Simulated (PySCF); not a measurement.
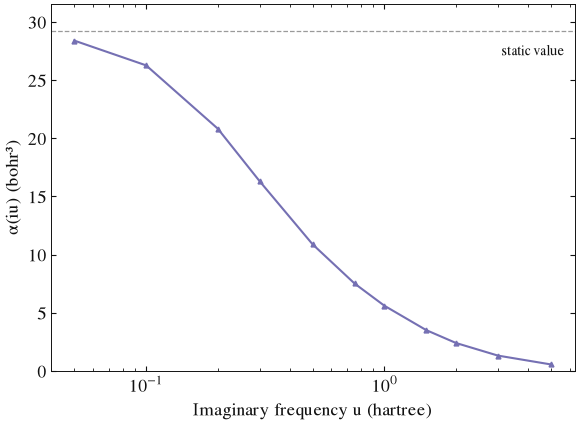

Dipole polarisability at imaginary frequency of an atom or ion with 75 electrons in the configuration [Xe] 4f¹⁴ 5d⁶ 6s. Coupled response at the M06-L level; PySCF, aug-cc-pVDZ-PP with a 60-electron core potential, unrestricted single determinants, no spin-orbit coupling.

Question: Which species is it, and what does the curve give?

Answer: Os⁺ (osmium, Z = 76). The static dipole polarisability is 29.2 bohr³; α(iu) falls to half of it near u = 0.35 hartree. The Casimir–Polder integral gives C₆ = 244 hartree bohr⁶ for two such species.
